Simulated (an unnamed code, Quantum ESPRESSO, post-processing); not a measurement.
# Thickness dependence of 1T-CdBr2, part 5 of 7

Wanted: polarisability and band edges of 1T-CdBr2, layer by layer.

Quantum ESPRESSO 7.5; plane-wave DFT, PBE, GBRV ultrasoft pseudopotentials; geometry by the unnamed code with PAW datasets.

So far. Step 7 (Band structure, 1 layer: no field): Along this path the valence top lies at Γ and the conduction bottom at Γ. Step 13 (Potential by pp.x, 2 layers): The slope in the vacuum is 0.100 eV/Å for an applied 0.10 V/Å, as it should be.

## (14) Band structure, 2 layers: no field

Input file n2.f0.bands.in:

```
&control
  prefix = 'n2.f0.bands'
  outdir = './out'
  pseudo_dir = './pseudo'
  calculation = 'bands'
  tefield = .true.
  dipfield = .true.
/
&system
  ibrav = 0
  nat = 6
  ntyp = 2
  ecutwfc = 40
  ecutrho = 200
  occupations = 'smearing'
  smearing = 'fd'
  degauss = 0.004
  edir = 3
  emaxpos = 0.97
  eopreg = 0.04
  eamp = 0.0
  nbnd = 30
/
&electrons
  conv_thr = 1e-07
  mixing_beta = 0.4
  electron_maxstep = 120
  mixing_mode = 'local-TF'
/
ATOMIC_SPECIES
  Br  79.9040  br_pbe_v1.4.uspp.F.UPF
  Cd  112.4140  cd_pbe_v1.uspp.F.UPF
CELL_PARAMETERS angstrom
  3.99611418982070 -0.00000000000000 0.00000000000000
  -1.99805709491035 3.46073640480820 0.00000000000000
  0.00000000000000 0.00000000000000 24.63794544300000
ATOMIC_POSITIONS crystal
  Br  0.666666666667 0.333333333333 0.307667450825
  Cd  0.000000000000 0.000000000000 0.371942344887
  Br  0.333333333333 0.666666666667 0.436002209482
  Br  0.666666666667 0.333333333333 0.563997788683
  Cd  -0.000000000000 -0.000000000000 0.628057658545
  Br  0.333333333333 0.666666666667 0.692332547579
K_POINTS crystal_b
4
  0.0000000000 0.0000000000 0.0000000000 12
  0.5000000000 0.0000000000 0.0000000000 12
  0.3333333333 0.3333333333 0.0000000000 12
  0.0000000000 0.0000000000 0.0000000000 1
```

Run with:

```
$ cp -r out/n2.f0.save out/n2.f0.bands.save
$ cp out/n2.f0.xml out/n2.f0.bands.xml
$ OMP_NUM_THREADS=1 mpirun -n 4 pw.x -nk 4 -in n2.f0.bands.in > n2.f0.bands.out
```

What it wrote:

```text
[banner, memory and clock lines left out]
Program PWSCF v.7.5 starts

          URL

     Presently no symmetry can be used with electric field

     Atomic positions and unit cell read from directory:
     ./out/n2.f0.bands.save/

     G-vector sticks info

     bravais-lattice index     =            0
     lattice parameter (alat)  =       7.5516  a.u.
     unit-cell volume          =    2299.3628 (a.u.)^3
     number of atoms/cell      =            6
     number of atomic types    =            2
     number of electrons       =        52.00
     number of Kohn-Sham states=           30
     kinetic-energy cutoff     =      40.0000  Ry
     charge density cutoff     =     200.0000  Ry
     Exchange-correlation= SLA  PW   PBE  PBE
                           (   1   4   3   4   0   0   0)

     celldm(1)=   7.551561  celldm(2)=   0.000000  celldm(3)=   0.000000
     celldm(4)=   0.000000  celldm(5)=   0.000000  celldm(6)=   0.000000

     crystal axes: (cart. coord. in units of alat)
               a(1) = (   1.000000  -0.000000   0.000000 )
               a(2) = (  -0.500000   0.866025   0.000000 )
               a(3) = (   0.000000   0.000000   6.165476 )

     reciprocal axes: (cart. coord. in units 2 pi/alat)
               b(1) = (  1.000000  0.577350 -0.000000 )
               b(2) = (  0.000000  1.154701 -0.000000 )
               b(3) = ( -0.000000 -0.000000  0.162193 )

     PseudoPot. # 1 for Br read from file:
     ./pseudo/br_pbe_v1.4.uspp.F.UPF
     Pseudo is Ultrasoft + core correction, Zval =  7.0
     Generated by new atomic code, or converted to UPF format
     Using radial grid of  879 points,  6 beta functions with:
                l(1) =   0
                l(2) =   0
                l(3) =   1
                l(4) =   1
                l(5) =   2
                l(6) =   2
     Q(r) pseudized with  8 coefficients,  rinner =    1.100   1.100   1.100
                                                       1.100   1.100

     PseudoPot. # 2 for Cd read from file:
     ./pseudo/cd_pbe_v1.uspp.F.UPF
     Pseudo is Ultrasoft + core correction, Zval = 12.0
     Generated by new atomic code, or converted to UPF format
     Using radial grid of  889 points,  6 beta functions with:
                l(1) =   0
                l(2) =   0
                l(3) =   1
                l(4) =   1
                l(5) =   2
                l(6) =   2
     Q(r) pseudized with  6 coefficients,  rinner =    1.000   1.000   1.000
                                                       1.000   1.000

     atomic species   valence    mass     pseudopotential
     Br                7.00    79.90400     Br( 1.00)
     Cd               12.00   112.41400     Cd( 1.00)

     No symmetry found

   Cartesian axes

     site n.     atom                  positions (alat units)
         1        Br     tau(   1) = (   0.5000000   0.2886751   1.8969162  )
         2        Cd     tau(   2) = (   0.0000000   0.0000000   2.2932015  )
         3        Br     tau(   3) = (  -0.0000000   0.5773503   2.6881611  )
         4        Br     tau(   4) = (   0.5000000   0.2886751   3.4773147  )
         5        Cd     tau(   5) = (   0.0000000   0.0000000   3.8722743  )
         6        Br     tau(   6) = (  -0.0000000   0.5773503   4.2685596  )

     number of k points=    37  Fermi-Dirac smearing, width (Ry)=  0.0040
                       cart. coord. in units 2pi/alat
        k(    1) = (   0.0000000   0.0000000   0.0000000), wk =   0.0540541
        k(    2) = (   0.0416667   0.0240563   0.0000000), wk =   0.0540541
        k(    3) = (   0.0833333   0.0481125   0.0000000), wk =   0.0540541
        k(    4) = (   0.1250000   0.0721688   0.0000000), wk =   0.0540541
        k(    5) = (   0.1666667   0.0962250   0.0000000), wk =   0.0540541
        k(    6) = (   0.2083333   0.1202813   0.0000000), wk =   0.0540541
        k(    7) = (   0.2500000   0.1443376   0.0000000), wk =   0.0540541
        k(    8) = (   0.2916667   0.1683938   0.0000000), wk =   0.0540541
        k(    9) = (   0.3333333   0.1924501   0.0000000), wk =   0.0540541
        k(   10) = (   0.3750000   0.2165064   0.0000000), wk =   0.0540541
        k(   11) = (   0.4166667   0.2405626   0.0000000), wk =   0.0540541
        k(   12) = (   0.4583333   0.2646189   0.0000000), wk =   0.0540541
        k(   13) = (   0.5000000   0.2886751   0.0000000), wk =   0.0540541
        k(   14) = (   0.4861111   0.3127314   0.0000000), wk =   0.0540541
        k(   15) = (   0.4722222   0.3367877   0.0000000), wk =   0.0540541
        k(   16) = (   0.4583333   0.3608439   0.0000000), wk =   0.0540541
        k(   17) = (   0.4444444   0.3849002   0.0000000), wk =   0.0540541
        k(   18) = (   0.4305556   0.4089564   0.0000000), wk =   0.0540541
        k(   19) = (   0.4166667   0.4330127   0.0000000), wk =   0.0540541
        k(   20) = (   0.4027778   0.4570690   0.0000000), wk =   0.0540541
        k(   21) = (   0.3888889   0.4811252   0.0000000), wk =   0.0540541
        k(   22) = (   0.3750000   0.5051815   0.0000000), wk =   0.0540541
        k(   23) = (   0.3611111   0.5292377   0.0000000), wk =   0.0540541
        k(   24) = (   0.3472222   0.5532940   0.0000000), wk =   0.0540541
        k(   25) = (   0.3333333   0.5773503   0.0000000), wk =   0.0540541
        k(   26) = (   0.3055556   0.5292377   0.0000000), wk =   0.0540541
        k(   27) = (   0.2777778   0.4811252   0.0000000), wk =   0.0540541
        k(   28) = (   0.2500000   0.4330127   0.0000000), wk =   0.0540541
        k(   29) = (   0.2222222   0.3849002   0.0000000), wk =   0.0540541
        k(   30) = (   0.1944444   0.3367877   0.0000000), wk =   0.0540541
        k(   31) = (   0.1666667   0.2886751   0.0000000), wk =   0.0540541
        k(   32) = (   0.1388889   0.2405626   0.0000000), wk =   0.0540541
        k(   33) = (   0.1111111   0.1924501   0.0000000), wk =   0.0540541
        k(   34) = (   0.0833333   0.1443376   0.0000000), wk =   0.0540541
        k(   35) = (   0.0555556   0.0962250   0.0000000), wk =   0.0540541
        k(   36) = (   0.0277778   0.0481125   0.0000000), wk =   0.0540541
        k(   37) = (   0.0000000   0.0000000   0.0000000), wk =   0.0540541

     Dense  grid:   109457 G-vectors     FFT dimensions: (  36,  36, 216)

     Smooth grid:    78607 G-vectors     FFT dimensions: (  32,  32, 192)

     Check: negative core charge=   -0.000001

     The potential is recalculated from file :
     ./out/n2.f0.bands.save/charge-density

     negative rho (up, down):  4.900E-02 0.000E+00

     Adding external electric field

     Computed dipole along edir(3) :
        Dipole               -0.0001 Ry au,         -0.0003 Debye
[...]
-2.0291  -1.9025   1.9022   2.0425   4.2816   4.3528

          k = 0.4722 0.3368 0.0000 (  9810 PWs)   bands (ev):

   -15.0220 -14.9714 -14.9560 -14.9542  -8.6163  -8.6152  -8.5704  -8.5651
    -8.4245  -8.4161  -8.3097  -8.3093  -8.2813  -8.2778  -5.2774  -5.2400
    -4.6109  -4.3964  -3.3961  -3.2519  -3.1461  -3.0468  -2.1867  -2.0880
    -2.0386  -1.9390   1.9490   2.0734   4.3399   4.4268

          k = 0.4583 0.3608 0.0000 (  9820 PWs)   bands (ev):

   -15.0185 -14.9693 -14.9537 -14.9523  -8.6102  -8.6097  -8.5626  -8.5576
    -8.4241  -8.4158  -8.3145  -8.3141  -8.2865  -8.2834  -5.2656  -5.2349
    -4.5849  -4.3699  -3.4094  -3.3164  -3.2046  -3.0619  -2.2126  -2.1027
    -2.0517  -1.9812   2.0222   2.1199   4.4316   4.5443

          k = 0.4444 0.3849 0.0000 (  9794 PWs)   bands (ev):

   -15.0138 -14.9668 -14.9507 -14.9497  -8.6025  -8.6015  -8.5521  -8.5475
    -8.4235  -8.4154  -8.3210  -8.3205  -8.2936  -8.2911  -5.2495  -5.2282
    -4.5489  -4.3333  -3.4516  -3.3925  -3.2538  -3.0959  -2.2414  -2.1579
    -2.0669  -2.0012   2.1151   2.1757   4.5495   4.6973

          k = 0.4306 0.4090 0.0000 (  9808 PWs)   bands (ev):

   -15.0082 -14.9642 -14.9471 -14.9463  -8.5932  -8.5909  -8.5395  -8.5354
    -8.4229  -8.4151  -8.3290  -8.3284  -8.3024  -8.3005  -5.2295  -5.2205
    -4.5038  -4.2873  -3.5324  -3.4747  -3.2793  -3.1516  -2.2670  -2.2426
    -2.0833  -2.0032   2.2197   2.2337   4.6843   4.8753

          k = 0.4167 0.4330 0.0000 (  9810 PWs)   bands (ev):

   -15.0018 -14.9619 -14.9430 -14.9422  -8.5821  -8.5784  -8.5255  -8.5221
    -8.4223  -8.4148  -8.3380  -8.3373  -8.3124  -8.3113  -5.2123  -5.2065
    -4.4501  -4.2324  -3.6357  -3.5577  -3.2949  -3.2284  -2.3325  -2.2859
    -2.0999  -2.0022   2.2873   2.3275   4.8258   5.0654

          k = 0.4028 0.4571 0.0000 (  9796 PWs)   bands (ev):

   -14.9950 -14.9600 -14.9386 -14.9379  -8.5694  -8.5644  -8.5109  -8.5085
    -8.4216  -8.4145  -8.3478  -8.3471  -8.3234  -8.3228  -5.2044  -5.1815
    -4.3889  -4.1698  -3.7448  -3.6366  -3.3222  -3.3169  -2.4110  -2.2990
    -2.1148  -2.0039   2.3317   2.4300   4.9646   5.2516

          k = 0.3889 0.4811 0.0000 (  9788 PWs)   bands (ev):

   -14.9880 -14.9586 -14.9343 -14.9336  -8.5555  -8.5493  -8.4974  -8.4963
    -8.4201  -8.4140  -8.3581  -8.3572  -8.3347  -8.3342  -5.1976  -5.1561
    -4.3220  -4.1006  -3.8490  -3.7070  -3.4262  -3.3550  -2.4664  -2.3113
    -2.1244  -2.0098   2.3645   2.5201   5.0923   5.4104

          k = 0.3750 0.5052 0.0000 (  9778 PWs)   bands (ev):

   -14.9810 -14.9580 -14.9304 -14.9297  -8.5409  -8.5338  -8.4880  -8.4869
    -8.4167  -8.4120  -8.3682  -8.3674  -8.3456  -8.3446  -5.1924  -5.1325
    -4.2516  -4.0269  -3.9410  -3.7649  -3.5329  -3.4113  -2.4929  -2.3289
    -2.1250  -2.0204   2.3854   2.5921   5.2025   5.4859

          k = 0.3611 0.5292 0.0000 (  9796 PWs)   bands (ev):

   -14.9744 -14.9584 -14.9273 -14.9266  -8.5262  -8.5185  -8.4856  -8.4822
    -8.4103  -8.4076  -8.3779  -8.3772  -8.3549  -8.3534  -5.1892  -5.1132
    -4.1823  -4.0149  -3.9523  -3.8074  -3.6328  -3.4790  -2.4916  -2.3555
    -2.1154  -2.0355   2.3965   2.6427   5.2904   5.4577

          k = 0.3472 0.5533 0.0000 (  9800 PWs)   bands (ev):

   -14.9684 -14.9601 -14.9253 -14.9246  -8.5121  -8.5046  -8.4899  -8.4844
    -8.4015  -8.4004  -8.3865  -8.3859  -8.3617  -8.3597  -5.1878  -5.1006
    -4.1232  -4.0658  -3.8860  -3.8335  -3.7120  -3.5422  -2.4685  -2.3904
    -2.0978  -2.0544   2.4008   2.6713   5.3522   5.4146

          k = 0.3333 0.5774 0.0000 (  9804 PWs)   bands (ev):

   -14.9635 -14.9634 -14.9247 -14.9239  -8.5001  -8.4999  -8.4923  -8.4920
    -8.3937  -8.3933  -8.3932  -8.3929  -8.3644  -8.3623  -5.1876  -5.0963
    -4.0911  -4.0911  -3.8491  -3.8490  -3.7445  -3.5714  -2.4311  -2.4310
    -2.0762  -2.0761   2.4014   2.6801   5.3861   5.3861

          k = 0.3056 0.5292 0.0000 (  9802 PWs)   bands (ev):

   -14.9768 -14.9592 -14.9271 -14.9262  -8.5262  -8.5182  -8.4833  -8.4797
    -8.4011  -8.4000  -8.3914  -8.3908  -8.3538  -8.3524  -5.1858  -5.1098
    -4.1304  -4.0730  -3.8935  -3.8437  -3.6473  -3.4675  -2.5161  -2.3413
    -2.1177  -2.0336   2.4041   2.6543   5.3705   5.3808

          k = 0.2778 0.4811 0.0000 (  9780 PWs)   bands (ev):

   -15.0023 -14.9700 -14.9338 -14.9287  -8.5543  -8.5464  -8.4813  -8.4808
    -8.4013  -8.4008  -8.3989  -8.3981  -8.3395  -8.3386  -5.1732  -5.1331
    -4.1852  -4.0442  -3.8796  -3.7869  -3.4678  -3.2814  -2.5833  -2.2919
    -2.1135  -2.0076   2.4215   2.6019   5.3251   5.3702

          k = 0.2500 0.4330 0.0000 (  9810 PWs)   bands (ev):

   -15.0418 -14.9993 -14.9443 -14.9292  -8.5782  -8.5712  -8.4904  -8.4875
    -8.4094  -8.4083  -8.4045  -8.4022  -8.3337  -8.3330  -5.1431  -5.1409
    -4.1741  -4.0322  -3.7316  -3.7149  -3.2750  -3.0855  -2.6037  -2.3092
    -2.0435  -2.0085   2.4583   2.5513   5.2685   5.3432

          k = 0.2222 0.3849 0.0000 (  9808 PWs)   bands (ev):

   -15.0943 -15.0435 -14.9577 -14.9310  -8.5963  -8.5907  -8.5049  -8.4989
    -8.4215  -8.4202  -8.4135  -8.4091  -8.3383  -8.3375  -5.1204  -5.0966
    -4.0816  -3.9529  -3.6446  -3.5480  -3.0889  -2.8981  -2.5587  -2.3251
    -2.0387  -1.9711   2.5064   2.5162   5.2081   5.2826

          k = 0.1944 0.3368 0.0000 (  9817 PWs)   bands (ev):

   -15.1570 -15.0985 -14.9736 -14.9355  -8.6098  -8.6055  -8.5268  -8.5170
    -8.4351  -8.4334  -8.4224  -8.4181  -8.3514  -8.3506  -5.0700  -5.0442
    -3.9138  -3.7930  -3.5621  -3.3676  -2.9192  -2.7277  -2.4561  -2.3033
    -2.0916  -1.9225   2.4963   2.5433   5.0824   5.2010

          k = 0.1667 0.2887 0.0000 (  9837 PWs)   bands (ev):

   -15.2254 -15.1599 -14.9914 -14.9425  -8.6211  -8.6181  -8.5566  -8.5443
    -8.4508  -8.4481  -8.4259  -8.4230  -8.3688  -8.3680  -5.0011  -4.9975
    -3.6935  -3.5598  -3.4266  -3.2045  -2.7760  -2.5765  -2.3284  -2.2372
    -2.1473  -1.9016   2.4785   2.5289   4.9501   5.1085

          k = 0.1389 0.2406 0.0000 (  9863 PWs)   bands (ev):

   -15.2944 -15.2231 -15.0098 -14.9512  -8.6329  -8.6309  -8.5903  -8.5780
    -8.4703  -8.4659  -8.4237  -8.4220  -8.3845  -8.3838  -4.9790  -4.9162
    -3.4522  -3.2698  -3.2033  -3.0515  -2.6732  -2.4442  -2.2502  -2.1438
    -2.1331  -1.9021   2.4170   2.4388   4.8992   4.9914

          k = 0.1111 0.1925 0.0000 (  9859 PWs)   bands (ev):

   -15.3590 -15.2828 -15.0275 -14.9606  -8.6460  -8.6449  -8.6224  -8.6125
    -8.4936  -8.4870  -8.4179  -8.4168  -8.3941  -8.3937  -4.9786  -4.8404
    -3.2009  -2.9479  -2.9226  -2.8901  -2.6129  -2.3344  -2.2328  -2.0552
    -2.0264  -1.9057   2.1925   2.3514   4.6639   4.7273

          k = 0.0833 0.1443 0.0000 (  9873 PWs)   bands (ev):

   -15.4145 -15.3346 -15.0431 -14.9695  -8.6601  -8.6593  -8.6493  -8.6429
    -8.5173  -8.5086  -8.4109  -8.4102  -8.3982  -8.3978  -4.9917  -4.7807
    -2.9700  -2.7151  -2.6974  -2.6279  -2.5091  -2.2513  -2.1698  -2.0113
    -1.9305  -1.8773   1.8923   2.2103   4.2807   4.3403

          k = 0.0556 0.0962 0.0000 (  9869 PWs)   bands (ev):

   -15.4570 -15.3745 -15.0554 -14.9767  -8.6729  -8.6723  -8.6691  -8.6660
    -8.5368  -8.5265  -8.4045  -8.4040  -8.3991  -8.3986  -5.0084  -4.7405
    -2.8722  -2.5347  -2.5087  -2.3731  -2.3545  -2.2019  -2.0315  -1.9829
    -1.8675  -1.8279   1.5838   2.0441   3.9172   3.9787

          k = 0.0278 0.0481 0.0000 (  9851 PWs)   bands (ev):

   -15.4836 -15.3996 -15.0632 -14.9815  -8.6820  -8.6815  -8.6810  -8.6803
    -8.5493  -8.5381  -8.4002  -8.3997  -8.3988  -8.3984  -5.0212  -4.7183
    -2.8688  -2.3770  -2.3173  -2.2751  -2.2457  -2.2036  -1.9044  -1.8767
    -1.8348  -1.7964   1.3465   1.9071   3.6536   3.7221

          k = 0.0000 0.0000 0.0000 (  9867 PWs)   bands (ev):

   -15.4927 -15.4082 -15.0658 -14.9831  -8.6854  -8.6854  -8.6848  -8.6848
    -8.5536  -8.5421  -8.3986  -8.3986  -8.3982  -8.3982  -5.0260  -4.7113
    -2.8734  -2.2742  -2.2742  -2.2561  -2.2121  -2.2121  -1.8516  -1.8516
    -1.7903  -1.7903   1.2559   1.8537   3.5563   3.6288

     XML data file, pseudopotentials, collected wavefunctions

[key lines of the parts left out:]
Dipole field         -0.0000 Ry au,
```

Read from the output:

| Quantity | Value |
| --- | --- |
| dipole along the normal | -6.25e-5 e·Å |
| valence top, on the run's zero | -1.790 eV |
| conduction bottom, on the run's zero | 1.256 eV |
| gap by band count | 3.046 eV |

Band numbers count within the set of bands kept for display. Electronic bands along the path, in eV, zero at the highest filled level of the SCF mesh; v1 is the highest filled band, c1 the lowest empty one:

```csv
point,v4,v3,v2,v1,c1,c2,c3,c4
Γ,-0.06,-0.06,0.00,0.00,3.05,3.64,5.35,5.42
M,-0.37,-0.30,-0.24,-0.10,3.68,3.82,6.05,6.12
K,-0.64,-0.64,-0.29,-0.29,4.19,4.47,7.18,7.18
Γ,-0.06,-0.06,0.00,0.00,3.05,3.64,5.35,5.42
```

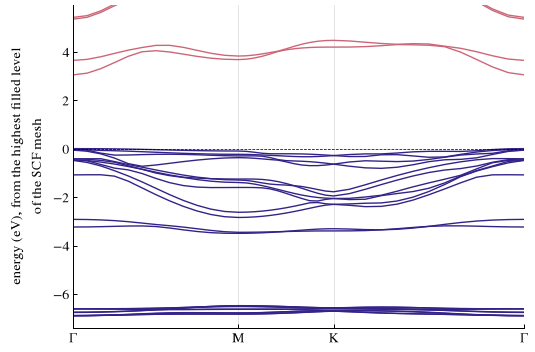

Electronic bands along the path; lines of filled and empty bands in two colours.

Along this path the valence top lies at Γ and the conduction bottom at Γ.

## (15) Polarisability from the dipole between 0 and 0.1 V/A, 2 layers

Numbers from this step:

* polarisability a cell: 10.18 Å³
* sheet polarisability 4πα/A: 9.254 Å

Change of the potential energy, second field less first against z:

```csv
z (Å),"change of the potential energy, second field less first (eV)"
0,-0.384
1,-0.669
2,-0.569
3,-0.469
4,-0.369
5,-0.270
6,-0.178
7,-0.121
8,-0.105
9,-0.0896
10,-0.0702
11,-0.0580
12,-0.0202
13,0.0392
14,0.0630
15,0.0751
16,0.0963
17,0.108
18,0.134
19,0.209
20,0.306
21,0.406
22,0.506
23,0.606
24,0.548
```

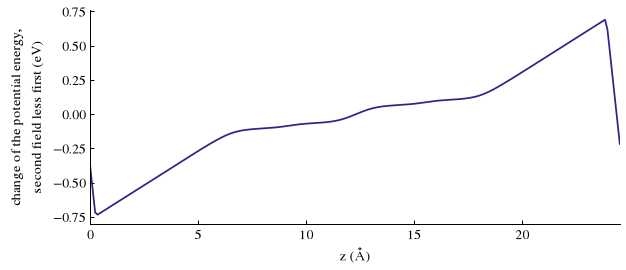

Change of the potential energy, second field less first, plotted against z.

(Continued in part 6 of 7.)

[Logs are printed without paths, hosts, clocks, repeated set-up lines and the standing remarks that a program may print on its own settings, such as how far it seeks lower states.]

[Hosts, paths, dates, database ids (printed as entryN), source tags and the programs' standing remarks are cut or masked in the printed files.]

[Maps of the electrostatic potential energy from the unnamed code leave out the sawtooth potential of an applied field or a dipole correction, so their vacuum need not be flat; planar profiles and work functions include it.]
